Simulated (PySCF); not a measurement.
## SiIF3: geometry relaxation

System: SiIF3 (Iodotrifluorosilane), SMILES F[Si](F)(F)I.
Method: PBE0-D3(BJ)/def2-SVP geometry optimisation, gas phase (PySCF 2.14.0).

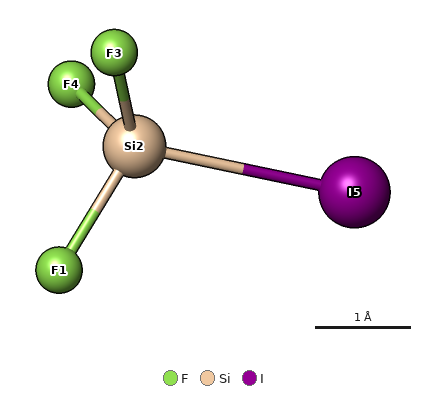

**Figure 1.** The structure as given in the input (ball-and-stick view, seen at a tilt; atoms are numbered from 1 in the order of the input). Bond lengths as drawn: F–Si 1.57 Å and I–Si 2.40 Å.

The input
```
{"job": {"xc": "PBE0", "basis": "def2-SVP", "d3": "d3bj", "grid": 1, "maxiter": 30, "shake": 0.01, "kind": "geom"}, "charge": 0, "multiplicity": 1}
F     -0.740210    -0.743940    -1.238600
Si    -0.126870     0.002910    -0.005290
F     -0.756640    -0.666320     1.270020
F     -0.612860     1.491650    -0.036750
I      2.270150    -0.118270    -0.027270
```

The first line tells a small driver script what to run in PySCF; the rest is the geometry in Å.

Hardware: 1 CPU thread, shared host.

Run as:
```bash
OMP_NUM_THREADS=1 python <driver script> task.json out
```

The program's output
```
step   0  E = -886.22440067  max force = 0.023967
step   1  E = -886.22642049  max force = 0.003157
step   2  E = -886.22654730  max force = 0.000573
step   3  E = -886.22656637  max force = 0.000427
step   4  E = -886.22658586  max force = 0.000453
step   5  E = -886.22662491  max force = 0.000825
step   6  E = -886.22664908  max force = 0.001250
step   7  E = -886.22668295  max force = 0.000908
step   8  E = -886.22671377  max force = 0.000333
step   9  E = -886.22671507  max force = 0.000099
optimisation converged
```

Trajectory as extended XYZ (Å, eV, eV/Å), 10 frames, from step=0 to step=9
```
5
Properties=species:S:1:pos:R:3:forces:R:3 step=0 energy=-24115.39427
F    -0.7402   -0.7439   -1.2386   -0.3587  -0.5688  -1.0934
Si   -0.1269    0.0029   -0.0053    1.1147  -0.2156   0.1668
F    -0.7566   -0.6663    1.2700   -0.2293  -0.4509   0.9637
F    -0.6129    1.4916   -0.0367   -0.2957   1.2324  -0.0708
I     2.2702   -0.1183   -0.0273   -0.2309   0.0029   0.0337
5
Properties=species:S:1:pos:R:3:forces:R:3 step=1 energy=-24115.44923
F    -0.7483   -0.8312   -1.3070    0.0010   0.0608   0.1623
Si   -0.1891   -0.0738   -0.0144    0.1519   0.0359  -0.0062
F    -0.8233   -0.7345    1.2948   -0.0797   0.0464  -0.1173
F    -0.6530    1.4545   -0.0912   -0.0296  -0.1549   0.0003
I     2.1927   -0.2234    0.0957   -0.0436   0.0118  -0.0392
5
Properties=species:S:1:pos:R:3:forces:R:3 step=2 energy=-24115.45268
F    -0.7463   -0.8336   -1.2954    0.0118  -0.0118   0.0265
Si   -0.1802   -0.0735   -0.0110    0.0295   0.0165   0.0026
F    -0.8335   -0.7302    1.2889   -0.0267   0.0138  -0.0155
F    -0.6590    1.4473   -0.0943    0.0005  -0.0286   0.0025
I     2.1981   -0.2184    0.0898   -0.0150   0.0101  -0.0161
5
Properties=species:S:1:pos:R:3:forces:R:3 step=3 energy=-24115.45320
F    -0.7408   -0.8419   -1.2898    0.0076  -0.0220  -0.0068
Si   -0.1780   -0.0736   -0.0096   -0.0115   0.0016   0.0039
F    -0.8386   -0.7257    1.2887   -0.0062   0.0062   0.0101
F    -0.6623    1.4442   -0.0992    0.0012   0.0069  -0.0045
I     2.1988   -0.2114    0.0879    0.0089   0.0072  -0.0026
5
Properties=species:S:1:pos:R:3:forces:R:3 step=4 energy=-24115.45373
F    -0.7323   -0.8569   -1.2831    0.0029  -0.0195  -0.0185
Si   -0.1772   -0.0743   -0.0085   -0.0233  -0.0108   0.0026
F    -0.8437   -0.7177    1.2910    0.0125   0.0028   0.0211
F    -0.6678    1.4404   -0.1099   -0.0007   0.0226  -0.0146
I     2.2001   -0.1998    0.0884    0.0086   0.0049   0.0094
5
Properties=species:S:1:pos:R:3:forces:R:3 step=5 energy=-24115.45479
F    -0.7090   -0.9010   -1.2644   -0.0131  -0.0072  -0.0285
Si   -0.1765   -0.0764   -0.0068   -0.0370  -0.0292  -0.0038
F    -0.8529   -0.6937    1.3004    0.0424  -0.0011   0.0347
F    -0.6842    1.4291   -0.1464   -0.0083   0.0383  -0.0347
I     2.2016   -0.1664    0.0952    0.0160  -0.0008   0.0323
5
Properties=species:S:1:pos:R:3:forces:R:3 step=6 energy=-24115.45545
F    -0.6806   -0.9604   -1.2372   -0.0279   0.0082  -0.0324
Si   -0.1765   -0.0793   -0.0061   -0.0326  -0.0388  -0.0107
F    -0.8599   -0.6586    1.3150    0.0643  -0.0024   0.0365
F    -0.7069    1.4118   -0.2027   -0.0118   0.0389  -0.0415
I     2.2030   -0.1219    0.1090    0.0082  -0.0058   0.0480
5
Properties=species:S:1:pos:R:3:forces:R:3 step=7 energy=-24115.45637
F    -0.6765   -0.9784   -1.2297   -0.0220   0.0161  -0.0124
Si   -0.1776   -0.0805   -0.0080   -0.0146  -0.0243  -0.0120
F    -0.8552   -0.6457    1.3223    0.0467  -0.0024   0.0193
F    -0.7139    1.4061   -0.2255   -0.0102   0.0171  -0.0308
I     2.2023   -0.1099    0.1190    0.0002  -0.0064   0.0358
5
Properties=species:S:1:pos:R:3:forces:R:3 step=8 energy=-24115.45721
F    -0.6841   -0.9843   -1.2285   -0.0012   0.0106   0.0165
Si   -0.1793   -0.0811   -0.0127    0.0135   0.0097  -0.0062
F    -0.8403   -0.6368    1.3298   -0.0074  -0.0006  -0.0066
F    -0.7175    1.4034   -0.2461   -0.0017  -0.0171  -0.0027
I     2.2002   -0.1095    0.1355   -0.0032  -0.0025  -0.0011
5
Properties=species:S:1:pos:R:3:forces:R:3 step=9 energy=-24115.45725
F    -0.6816   -0.9895   -1.2248   -0.0011   0.0031   0.0038
Si   -0.1786   -0.0810   -0.0125    0.0048   0.0040  -0.0027
F    -0.8418   -0.6328    1.3306   -0.0016   0.0001  -0.0018
F    -0.7195    1.4012   -0.2526    0.0003  -0.0051  -0.0002
I     2.2006   -0.1062    0.1372   -0.0024  -0.0021   0.0010
```

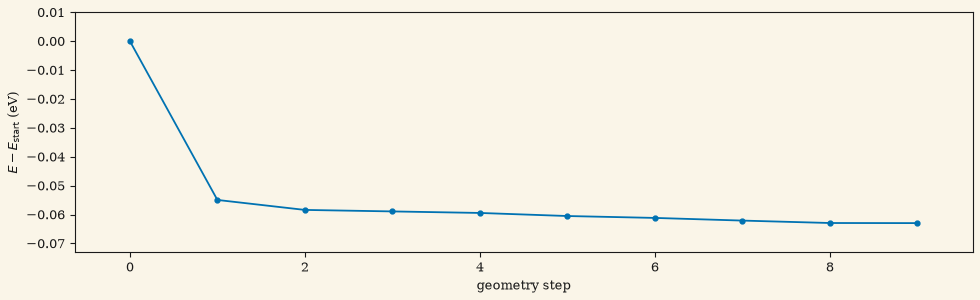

**Figure 2.** Progress of the relaxation, step by step (steps are counted from 0).

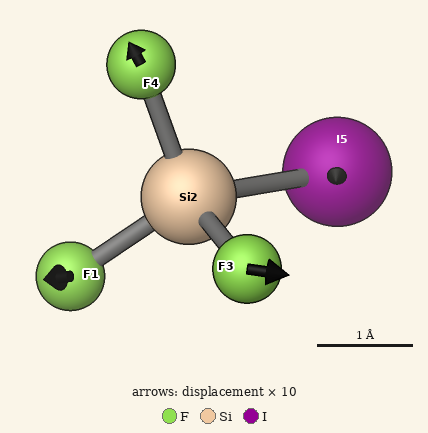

**Figure 3.** The starting structure with the displacements as black arrows, magnified 10 times (ball-and-stick view, seen at a tilt). The two geometries are laid on each other by the best rigid fit. The largest move after the best rigid fit is that of F3, 0.046 Å. Largest moves by element: F 0.046 Å, I 0.023 Å, Si 0.004 Å. Among the contacts that change: F1–Si2 1.567 → 1.596 Å, Si2–I5 2.400 → 2.384 Å. The energy falls by 0.063 eV in 9 geometry steps. The largest force component goes from 1.2 to 0.0051 eV/Å. (Atoms are counted from 1 in the order of the input.)

Results in brief

```json
{"quantity": "outcome", "value": "converged"}
{"quantity": "total energy", "value": "−886.226715 hartree"}
{"quantity": "dipole moment", "value": "1.26 D"}
{"quantity": "point group", "value": "C3v"}
{"quantity": "wall time", "value": "33 s"}
{"quantity": "peak memory", "value": "0.37 GiB"}
```

Hardware: one thread of Arm Neoverse V1. The machine was shared with other jobs.
